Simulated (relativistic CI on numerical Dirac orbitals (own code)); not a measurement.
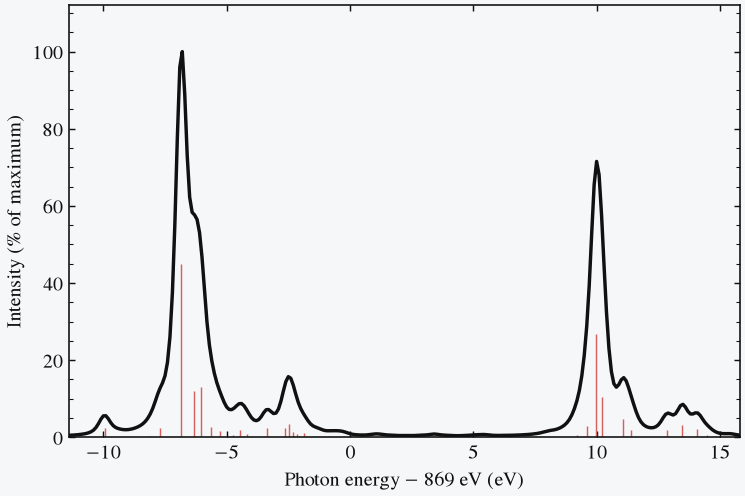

L₂,₃ X-ray absorption of Ni⁴⁺ (nickel, Z = 28), [Ar] 3d⁶, in a field of Oh symmetry with 10Dq = 36,450 cm⁻¹. Sticks are the strongest transitions, on a scale of their own. Multiplet model: relativistic Dirac–Coulomb–Breit theory, one configuration a step, Slater integrals scaled by 1, 300 K, Voigt broadening (Lorentzian 0.4 eV, Gaussian 0.3 eV full widths), computed with a radial Dirac CI code.

> Give the peaks, the centroid and the ground-state spin.

The main maxima lie at 862.2 eV (100), 864.6 eV (9), 865.7 eV (7), 866.5 eV (16), 879.0 eV (72), 880.1 eV (15) and 882.5 eV (9), heights in % of the largest; the centroid is at 869.2 eV. The lower edge holds 0.63 of the intensity (branching ratio, edges parted at 873 eV, split at the minimum of the curve and uncertain by about 0.02), and the core spin-orbit splitting of the orbitals is 18.1 eV. The ground state has S = 0.01.

Limits of the model: free-ion energies, so absolute edge positions are off by a few eV from solids.
